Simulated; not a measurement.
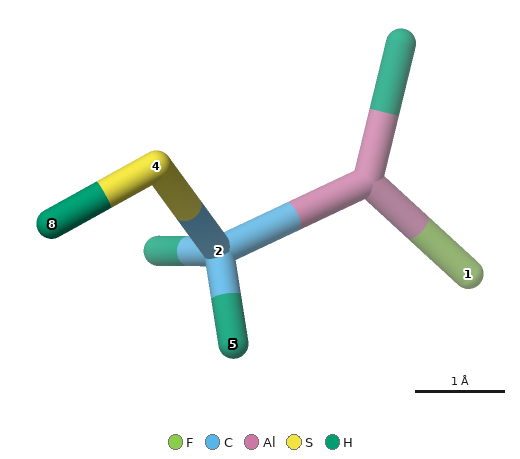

Figure 1. The structure as given in the input (stick view, seen at a tilt; atoms are numbered from 1 in the order of the input). Sticks mark near contacts.

**CH₄AlFS: molecular dynamics (part 1 of 2)**

System: CH₄AlFS.
Method: RKS PBE0-D4/6-31G*.

One setting was made poor on purpose. It belongs to a series of runs on one base structure; here: dynamics from the start. Figures and captions count atoms from 1; the log counts them from 0 in places.

**Log**
```
Engine: dft, x86_64-unknown-linux-gnu
Functional definition: PBE0
  parameter a = 0.25
  parameter kappa = 0.804
  parameter beta = 0.06672455060314922
  exchange = (1 - a)*pbe_x(kappa = kappa, mu = beta*pi^2/3) + a*exact_x
  correlation = pbe_c(beta = beta)
781 factors; integrals over basis functions are off by at most 4.2e-4 eV
mean field evaluation 1: about -21236.8448 eV, gradient 4.7e1 eV
mean field evaluation 2: about -21232.8512 eV, gradient 6.6e1 eV
mean field evaluation 4: about -21241.1914 eV, gradient 2.6e0 eV
mean field evaluation 8: about -21241.2216 eV, gradient 1.1e-1 eV
mean field evaluation 16: about -21241.2216 eV, gradient 2.2e-5 eV
mean field -21241.22161611 eV, -780.6004965749 hartree, gradient 2.2e-5 eV, S^2 0.000000; 0 other end points of the search recorded, 0 dependent functions left out
the calculation of the forces begins
reference -21241.22164977 eV, -780.6004978118 hartree; 24, 24 occupied and 52, 52 virtual orbitals, 781 factors
md step     0: t =     0.00 fs  T =   300.0 K  F+E_penalty+E_count = -21241.34721668 eV  E_kin = 0.232668 eV  conserved = -21241.11454868 eV  (25 SCF iters)
these checks for a lower state are left out or cut short: starts, cluster_reference, orbital_swaps, neighbouring_geometries, increment
781 factors; integrals over basis functions are off by at most 4.3e-4 eV
mean field -21240.94630196 eV, -780.5903789665 hartree, gradient 2.2e-5 eV, S^2 0.000000; 0 other end points of the search recorded, 0 dependent functions left out
[... from here on the field's lines of each further geometry are left out, up to the last ...]
md step     1: t =     4.00 fs  T =   205.5 K  F+E_penalty+E_count = -21241.07209320 eV  E_kin = 0.159370 eV  conserved = -21240.91272302 eV  (28 SCF iters, 7 dispersion substeps)
md step     2: t =     8.00 fs  T =  1563.9 K  F+E_penalty+E_count = -21239.94078552 eV  E_kin = 1.212934 eV  conserved = -21238.72785107 eV  (28 SCF iters, 7 dispersion substeps)
md step     3: t =    12.00 fs  T =  9161.8 K  F+E_penalty+E_count = -21235.62187668 eV  E_kin = 7.105543 eV  conserved = -21228.51633330 eV  (35 SCF iters, 11 dispersion substeps)
md step     4: t =    16.00 fs  T = 17976.6 K  F+E_penalty+E_count = -21230.10958509 eV  E_kin = 13.941900 eV  conserved = -21216.16768544 eV  (49 SCF iters, 21 dispersion substeps)
md step     5: t =    20.00 fs  T = 16111.4 K  F+E_penalty+E_count = -21229.19934573 eV  E_kin = 12.495380 eV  conserved = -21216.70396578 eV  (43 SCF iters, 31 dispersion substeps)
md step     6: t =    24.00 fs  T = 15419.3 K  F+E_penalty+E_count = -21228.60063870 eV  E_kin = 11.958601 eV  conserved = -21216.64203756 eV  (38 SCF iters, 31 dispersion substeps)
md step     7: t =    28.00 fs  T = 15614.1 K  F+E_penalty+E_count = -21228.86351232 eV  E_kin = 12.109651 eV  conserved = -21216.75386172 eV  (38 SCF iters, 31 dispersion substeps)
md step     8: t =    32.00 fs  T = 15828.2 K  F+E_penalty+E_count = -21229.03788351 eV  E_kin = 12.275701 eV  conserved = -21216.76218213 eV  (57 SCF iters, 31 dispersion substeps)
md step     9: t =    36.00 fs  T = 15811.5 K  F+E_penalty+E_count = -21228.98365460 eV  E_kin = 12.262753 eV  conserved = -21216.72090207 eV  (59 SCF iters, 31 dispersion substeps)
md step    10: t =    40.00 fs  T = 16120.8 K  F+E_penalty+E_count = -21229.20012981 eV  E_kin = 12.502686 eV  conserved = -21216.69744362 eV  (56 SCF iters, 31 dispersion substeps)
md step    11: t =    44.00 fs  T = 15938.5 K  F+E_penalty+E_count = -21228.84195006 eV  E_kin = 12.361246 eV  conserved = -21216.48070453 eV  (39 SCF iters, 31 dispersion substeps)
md step    12: t =    48.00 fs  T = 15735.5 K  F+E_penalty+E_count = -21228.69282779 eV  E_kin = 12.203795 eV  conserved = -21216.48903246 eV  (40 SCF iters, 31 dispersion substeps)
md step    13: t =    52.00 fs  T = 15713.8 K  F+E_penalty+E_count = -21228.57040585 eV  E_kin = 12.186975 eV  conserved = -21216.38343125 eV  (38 SCF iters, 31 dispersion substeps)
md step    14: t =    56.00 fs  T = 15734.7 K  F+E_penalty+E_count = -21228.29596244 eV  E_kin = 12.203188 eV  conserved = -21216.09277400 eV  (44 SCF iters, 31 dispersion substeps)
md step    15: t =    60.00 fs  T = 15160.4 K  F+E_penalty+E_count = -21227.83849142 eV  E_kin = 11.757770 eV  conserved = -21216.08072121 eV  (40 SCF iters, 31 dispersion substeps)
md step    16: t =    64.00 fs  T = 15667.2 K  F+E_penalty+E_count = -21228.23578458 eV  E_kin = 12.150827 eV  conserved = -21216.08495791 eV  (37 SCF iters, 31 dispersion substeps)
md step    17: t =    68.00 fs  T = 17043.5 K  F+E_penalty+E_count = -21227.31449257 eV  E_kin = 13.218273 eV  conserved = -21214.09621966 eV  (46 SCF iters, 31 dispersion substeps)
md step    18: t =    72.00 fs  T = 26318.6 K  F+E_penalty+E_count = -21226.50691085 eV  E_kin = 20.411669 eV  conserved = -21206.09524193 eV  (55 SCF iters, 31 dispersion substeps)
md step    19: t =    76.00 fs  T = 25008.8 K  F+E_penalty+E_count = -21225.73194670 eV  E_kin = 19.395804 eV  conserved = -21206.33614226 eV  (60 SCF iters, 29 dispersion substeps)
md step    20: t =    80.00 fs  T = 24368.1 K  F+E_penalty+E_count = -21225.16147082 eV  E_kin = 18.898887 eV  conserved = -21206.26258342 eV  (60 SCF iters, 29 dispersion substeps)
md step    21: t =    84.00 fs  T = 24441.1 K  F+E_penalty+E_count = -21225.33982047 eV  E_kin = 18.955536 eV  conserved = -21206.38428419 eV  (69 SCF iters, 29 dispersion substeps)
md step    22: t =    88.00 fs  T = 24142.7 K  F+E_penalty+E_count = -21225.05361705 eV  E_kin = 18.724133 eV  conserved = -21206.32948381 eV  (67 SCF iters, 29 dispersion substeps)
md step    23: t =    92.00 fs  T = 23806.9 K  F+E_penalty+E_count = -21224.74419865 eV  E_kin = 18.463714 eV  conserved = -21206.28048511 eV  (66 SCF iters, 29 dispersion substeps)
md step    24: t =    96.00 fs  T = 24117.1 K  F+E_penalty+E_count = -21225.07275236 eV  E_kin = 18.704230 eV  conserved = -21206.36852203 eV  (83 SCF iters, 29 dispersion substeps)
md step    25: t =   100.00 fs  T = 23977.4 K  F+E_penalty+E_count = -21224.91300265 eV  E_kin = 18.595902 eV  conserved = -21206.31710077 eV  (120 SCF iters, 29 dispersion substeps)
md step    26: t =   104.00 fs  T = 24186.0 K  F+E_penalty+E_count = -21225.12691314 eV  E_kin = 18.757728 eV  conserved = -21206.36918473 eV  (426 SCF iters, 29 dispersion substeps)
md step    27: t =   108.00 fs  T = 24437.0 K  F+E_penalty+E_count = -21225.31504050 eV  E_kin = 18.952344 eV  conserved = -21206.36269636 eV  (76 SCF iters, 29 dispersion substeps)
md step    28: t =   112.00 fs  T = 24284.8 K  F+E_penalty+E_count = -21225.13627267 eV  E_kin = 18.834327 eV  conserved = -21206.30194526 eV  (68 SCF iters, 29 dispersion substeps)
md step    29: t =   116.00 fs  T = 24571.2 K  F+E_penalty+E_count = -21225.42353709 eV  E_kin = 19.056477 eV  conserved = -21206.36705977 eV  (62 SCF iters, 29 dispersion substeps)
md step    30: t =   120.00 fs  T = 24342.4 K  F+E_penalty+E_count = -21225.25213720 eV  E_kin = 18.879027 eV  conserved = -21206.37310986 eV  (63 SCF iters, 29 dispersion substeps)
md step    31: t =   124.00 fs  T = 23908.4 K  F+E_penalty+E_count = -21224.82870206 eV  E_kin = 18.542371 eV  conserved = -21206.28633067 eV  (64 SCF iters, 29 dispersion substeps)
md step    32: t =   128.00 fs  T = 24015.5 K  F+E_penalty+E_count = -21225.00470744 eV  E_kin = 18.625440 eV  conserved = -21206.37926708 eV  (63 SCF iters, 29 dispersion substeps)
md step    33: t =   132.00 fs  T = 23696.5 K  F+E_penalty+E_count = -21224.69111429 eV  E_kin = 18.378095 eV  conserved = -21206.31301890 eV  (59 SCF iters, 25 dispersion substeps)
md step    34: t =   136.00 fs  T = 23473.4 K  F+E_penalty+E_count = -21224.52063046 eV  E_kin = 18.205020 eV  conserved = -21206.31561017 eV  (50 SCF iters, 25 dispersion substeps)
md step    35: t =   140.00 fs  T = 23585.7 K  F+E_penalty+E_count = -21224.62684300 eV  E_kin = 18.292115 eV  conserved = -21206.33472780 eV  (59 SCF iters, 25 dispersion substeps)
md step    36: t =   144.00 fs  T = 23599.4 K  F+E_penalty+E_count = -21224.66963978 eV  E_kin = 18.302789 eV  conserved = -21206.36685112 eV  (61 SCF iters, 25 dispersion substeps)
md step    37: t =   148.00 fs  T = 23505.9 K  F+E_penalty+E_count = -21224.49966223 eV  E_kin = 18.230232 eV  conserved = -21206.26942992 eV  (60 SCF iters, 25 dispersion substeps)
md step    38: t =   152.00 fs  T = 24004.1 K  F+E_penalty+E_count = -21224.99481472 eV  E_kin = 18.616639 eV  conserved = -21206.37817571 eV  (63 SCF iters, 25 dispersion substeps)
md step    39: t =   156.00 fs  T = 24096.1 K  F+E_penalty+E_count = -21225.03619432 eV  E_kin = 18.687965 eV  conserved = -21206.34822956 eV  (65 SCF iters, 25 dispersion substeps)
the calculation of the forces begins
reference -21224.75111371 eV, -779.9952167759 hartree; 24, 24 occupied and 52, 52 virtual orbitals, 779 factors
779 factors; integrals over basis functions are off by at most 4.0e-4 eV
mean field evaluation 672: about -21224.7405 eV, gradient 3.4e-1 eV
mean field evaluation 704: about -21224.7180 eV, gradient 2.7e-1 eV
mean field -21224.75104798 eV, -779.9952143601 hartree, gradient 4.6e-6 eV, S^2 0.000000; 6 other end points of the search recorded, 0 dependent functions left out
the calculation of the forces begins
reference -21224.75111371 eV, -779.9952167759 hartree; 24, 24 occupied and 52, 52 virtual orbitals, 779 factors
md step    40: t =   160.00 fs  T = 23901.5 K  F+E_penalty+E_count = -21224.84101694 eV  E_kin = 18.537050 eV  conserved = -21206.30396684 eV  (286 SCF iters, 25 dispersion substeps)
```

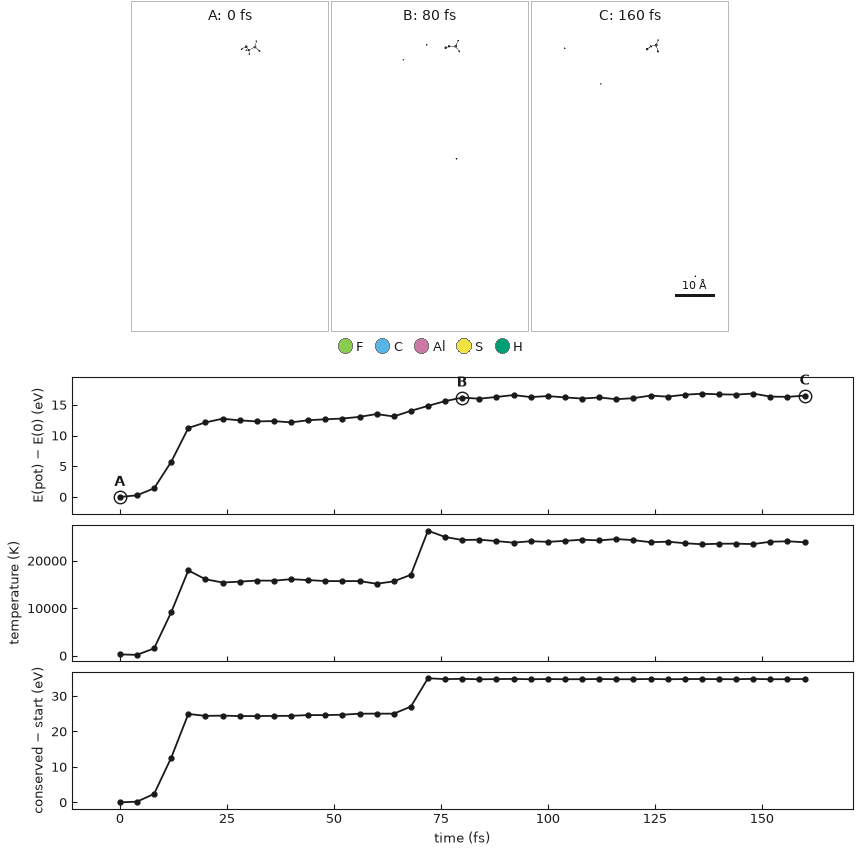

Figure 2. Frames of the molecular dynamics (ball-and-stick, seen at a tilt) above the curves, on which the letters mark them. The trajectory kept here has 41 frames over 160 fs. The temperature starts at 300 K, ranges from 205 to 26319 K and averages 24022 K over the second half. The potential energy ends 16.506 eV above its first value. The conserved quantity stays within 35 eV. After an unweighted best fit of the last frame on the first, the root-mean-square displacement is 25.03 Å, and H5 has moved furthest (53.90 Å).

```
Total energy: -21224.84108267 eV, -779.9985230741 hartree
Atom 0 at     1.836565     0.069173     0.624169 Å, force    -0.063405     1.676975     0.782277 eV/Å
Atom 1 at    -0.505666     0.286928     1.562163 Å, force    -3.821236    -4.242254    -0.063460 eV/Å
Atom 2 at     1.078197     1.350678     1.496830 Å, force     0.397369    -2.099212    -1.081466 eV/Å
Atom 3 at    -1.553004    -1.016871     1.480281 Å, force     3.247480     4.300643     0.310314 eV/Å
Atom 4 at    22.941682   -47.698250   -29.533094 Å, force    -0.000182     0.000377     0.000231 eV/Å
Atom 5 at     1.394914     2.736391     2.084200 Å, force     0.239844     0.363723     0.051702 eV/Å
Atom 6 at    -1.344185    18.005060   -32.302569 Å, force    -0.005224     0.000294     0.003396 eV/Å
Atom 7 at   -14.569203    19.012911   -24.219368 Å, force     0.005354    -0.000547    -0.002995 eV/Å
Dipole moment:    -0.677312     1.583444     6.786567 e Å
```

**Trajectory as extended XYZ (Å, eV, eV/Å), 41 frames, from step=0 to step=40**
```
8
Properties=species:S:1:pos:R:3:forces:R:3 step=0 time_fs=0.0 energy=-21241.34722 temperature=300.0
F     2.6342    0.1951    0.7858   -0.0232   0.0064  -0.0368
C    -0.1234   -0.2623   -0.5082   -0.1223  -0.2031   0.3423
Al    1.0256    0.5941    0.8192    0.0843   0.0797   0.3069
S    -1.8084   -0.4960    0.1306    0.0105  -0.0044  -0.1185
H     0.3153   -1.2078   -0.8279    0.0642  -0.1562  -0.0317
H     0.5800    1.6542    1.9194   -0.0022  -0.0693  -0.0989
H    -0.1388    0.3982   -1.3653   -0.0458   0.3232  -0.4912
H    -2.3923   -0.9326   -1.0094    0.0345   0.0237   0.1279
8
Properties=species:S:1:pos:R:3:forces:R:3 step=1 time_fs=4.0 energy=-21241.07209 temperature=205.5
F     2.6416    0.1919    0.7781   -0.6478   0.2211   0.0602
C    -0.0993   -0.2742   -0.4942   -2.0286   2.3901  -1.9552
Al    1.0116    0.5943    0.8205    0.6708   0.5214   0.7864
S    -1.8002   -0.4908    0.1300   -0.3762  -0.1449   0.2767
H     0.2433   -1.2187   -0.8053    0.8490  -1.2831  -0.5922
H     0.4873    1.6498    1.9743    0.2928  -0.5268  -0.6003
H    -0.3002    0.3990   -1.4545    1.1345  -1.2248   1.7976
H    -2.3773   -0.8895   -1.0315    0.1055   0.0470   0.2267
8
Properties=species:S:1:pos:R:3:forces:R:3 step=2 time_fs=8.0 energy=-21239.94079 temperature=1563.9
F     2.6436    0.1906    0.7709   -0.9747   0.3733   0.1435
C    -0.1012   -0.2553   -0.5053    1.9164  -9.0653   7.0404
Al    1.0014    0.5975    0.8262    1.2773  -0.3565   0.0677
S    -1.7938   -0.4862    0.1306   -0.0757   0.1229   1.1370
H     0.3013   -1.4263   -0.8734   -0.7218   3.5005   1.1052
H     0.4396    1.5646    1.9372    0.0847   0.0618   0.0644
H    -0.2879    0.2122   -1.2683   -1.1892   5.5752  -9.0028
H    -2.3460   -0.8393   -1.0188   -0.3169  -0.2119  -0.5553
8
Properties=species:S:1:pos:R:3:forces:R:3 step=3 time_fs=12.0 energy=-21235.62188 temperature=9161.8
F     2.6378    0.1923    0.7649   -0.9162   0.3673   0.1462
C    -0.0784   -0.3532   -0.4260   -7.0328  11.9664   4.6344
Al    0.9984    0.5986    0.8323    1.6388  -0.3662  -0.6741
S    -1.7877   -0.4810    0.1367    0.5491  -0.1097  -1.5716
H     0.2480   -1.0955   -0.7715    4.8519 -11.4975  -6.3351
H     0.4048    1.4889    1.9100   -0.2615   0.6290   0.6939
H    -0.4579    0.8796   -2.4616    0.7864  -1.0006   1.8937
H    -2.3633   -0.8215   -1.0912    0.3843   0.0113   1.2125
8
Properties=species:S:1:pos:R:3:forces:R:3 step=4 time_fs=16.0 energy=-21230.10958 temperature=17976.6
F     2.6244    0.1969    0.7601   -0.5835   0.3698   0.1139
C    -0.1460   -0.2972   -0.2870   -2.7020  -1.5889  -1.8654
Al    1.0049    0.5976    0.8346    1.6811   0.5191   1.4804
S    -1.7790   -0.4764    0.1353    2.5273   0.6778   1.5234
H     0.9380   -2.5259   -1.6400   -0.4482   0.9832   0.6057
H     0.3300    1.5096    1.9891    0.4188  -0.0208  -0.3715
H    -0.5075    1.3941   -3.3654    0.1306  -0.1984   0.5299
H    -2.3217   -0.8020   -0.9779   -1.0241  -0.7418  -2.0165
8
Properties=species:S:1:pos:R:3:forces:R:3 step=5 time_fs=20.0 energy=-21229.19935 temperature=16111.4
F     2.6064    0.2046    0.7561    0.3820   0.0500   0.0097
C    -0.2483   -0.2617   -0.1720    0.1248  -0.1699  -1.1356
Al    1.0210    0.5996    0.8453   -0.0523   0.6816   1.6271
S    -1.7582   -0.4685    0.1412   -1.7891  -1.1515  -1.5841
H     1.5595   -3.8062   -2.4161   -0.0313   0.0768   0.0155
H     0.3193    1.5271    2.0112    0.7361  -0.0212  -0.5781
H    -0.5371    1.8783   -4.1881    0.0260  -0.0528   0.0664
H    -2.4370   -0.8961   -1.1734    0.6039   0.5871   1.5791
8
Properties=species:S:1:pos:R:3:forces:R:3 step=6 time_fs=24.0 energy=-21228.60064 temperature=15419.3
F     2.5914    0.2127    0.7523    1.3684  -0.3095  -0.1233
C    -0.3491   -0.2284   -0.0715    8.7428   1.5501  -1.7570
Al    1.0367    0.6055    0.8654   -1.1899   0.0979   0.3619
S    -1.7459   -0.4661    0.1395   -9.6733  -2.4419   0.5086
H     2.1761   -5.0746   -3.1897   -0.0111   0.0263  -0.0028
H     0.4213    1.5412    1.9448    0.2812   0.6225   0.2442
H    -0.5627    2.3544   -5.0006    0.0102  -0.0269   0.0194
H    -2.4597   -0.9003   -1.1271    0.4717   0.4815   0.7490
8
Properties=species:S:1:pos:R:3:forces:R:3 step=7 time_fs=28.0 energy=-21228.86351 temperature=15614.1
F     2.5876    0.2183    0.7475    1.8295  -0.5691  -0.2015
C    -0.3374   -0.1751    0.0063    4.4865   0.5980  -1.8878
Al    1.0457    0.6119    0.8875   -0.7718   0.6536   0.7021
S    -1.7802   -0.4755    0.1402   -5.1275  -1.2620   3.2141
H     2.7911   -6.3390   -3.9637   -0.0070   0.0170  -0.0021
H     0.5664    1.6508    1.9158    0.0884   0.7688   0.3728
H    -0.5868    2.8263   -5.8101    0.0054  -0.0176   0.0080
H    -2.4102   -0.8307   -0.9660   -0.5034  -0.1886  -2.2055
8
Properties=species:S:1:pos:R:3:forces:R:3 step=8 time_fs=32.0 energy=-21229.03788 temperature=15828.2
F     2.5986    0.2192    0.7410    1.4652  -0.6050  -0.1627
C    -0.2681   -0.1141    0.0599   -4.7753  -1.9072  -2.1631
Al    1.0503    0.6221    0.9136    1.3634   2.8514   2.7290
S    -1.8393   -0.4910    0.1564    0.9600  -0.4700  -0.5017
H     3.4050   -7.6008   -4.7380   -0.0045   0.0121  -0.0020
H     0.7250    1.8781    1.9439    0.1944  -0.4735  -0.6445
H    -0.6100    3.2955   -6.6184    0.0043  -0.0122   0.0025
H    -2.4378   -0.7900   -1.1427    0.7924   0.6044   0.7426
8
Properties=species:S:1:pos:R:3:forces:R:3 step=9 time_fs=36.0 energy=-21228.98365 temperature=15811.5
F     2.6216    0.2152    0.7332    0.6673  -0.5178  -0.0770
C    -0.2602   -0.0777    0.0857   -6.2210  -2.1487  -1.6113
Al    1.0626    0.6486    0.9554    2.3240   2.7552   2.4261
S    -1.8937   -0.5087    0.1702    2.9070   0.2614  -1.4249
H     4.0182   -8.8607   -5.5127   -0.0033   0.0091  -0.0014
H     0.9134    2.0328    1.8733   -0.1137  -0.7115  -0.5990
H    -0.6326    3.7629   -7.4263    0.0033  -0.0091   0.0014
H    -2.3440   -0.6568   -1.2057    0.4364   0.3614   1.2860
8
Properties=species:S:1:pos:R:3:forces:R:3 step=10 time_fs=40.0 energy=-21229.20013 temperature=16120.8
F     2.6500    0.2070    0.7248   -0.1253  -0.3890   0.0464
C    -0.3323   -0.0688    0.0908   -2.2948  -0.4431   0.2745
Al    1.0882    0.6909    1.0110    1.0803   0.1152  -0.0276
S    -1.9341   -0.5252    0.1771    2.8825   0.2968   2.0957
H     4.6309  -10.1192   -6.2875   -0.0027   0.0071  -0.0008
H     1.0845    2.0783    1.7107   -0.3774   0.4209   0.2272
H    -0.6547    4.2288   -8.2339    0.0024  -0.0072   0.0014
H    -2.1834   -0.4682   -1.0717   -1.1650  -0.0007  -2.6167
8
Properties=species:S:1:pos:R:3:forces:R:3 step=11 time_fs=44.0 energy=-21228.84195 temperature=15938.5
F     2.6773    0.1957    0.7167   -0.8353  -0.1861   0.2609
C    -0.4338   -0.0657    0.0994    1.2355   0.8092   1.9380
Al    1.1201    0.7338    1.0665    0.1375  -1.0779  -1.4469
S    -1.9606   -0.5402    0.1941    0.7083   0.7792  -3.3885
H     5.2432  -11.3767   -7.0625   -0.0022   0.0056  -0.0005
H     1.1977    2.1883    1.5830   -0.4184   0.4883   0.3462
H    -0.6764    4.6937   -9.0414    0.0018  -0.0058   0.0014
H    -2.2013   -0.2797   -1.3385   -0.8273  -0.8126   2.2893
8
Properties=species:S:1:pos:R:3:forces:R:3 step=12 time_fs=48.0 energy=-21228.69283 temperature=15735.5
F     2.6979    0.1828    0.7108   -1.2870   0.0555   0.4807
C    -0.5195   -0.0522    0.1329    4.1726   1.8780   2.0180
Al    1.1527    0.7706    1.1137   -0.2842  -0.3183  -1.8264
S    -1.9837   -0.5515    0.1948   -1.7102   0.1166  -2.4425
H     5.8551  -12.6333   -7.8375   -0.0018   0.0046  -0.0003
H     1.2469    2.3732    1.5083   -0.4146  -0.9042   0.0353
H    -0.6978    5.1577   -9.8486    0.0015  -0.0048   0.0012
H    -2.3458   -0.2157   -1.2546   -0.4762  -0.8275   1.7340
```

Cost: the PBE0-D4/6-31G* dynamics run behind this (8 atoms in its input) took 2.9 min (wall time) on one thread of Intel Xeon Platinum 8259CL (Skylake/Cascade Lake), with a peak memory of 0.18 GiB. Command: `dft run input.yaml --threads 1 --pin off --max-ram 2048MiB --backend cpu --events-out ev --progress --plain --runs-dir out`. The host was shared with other jobs. The program was a development build.
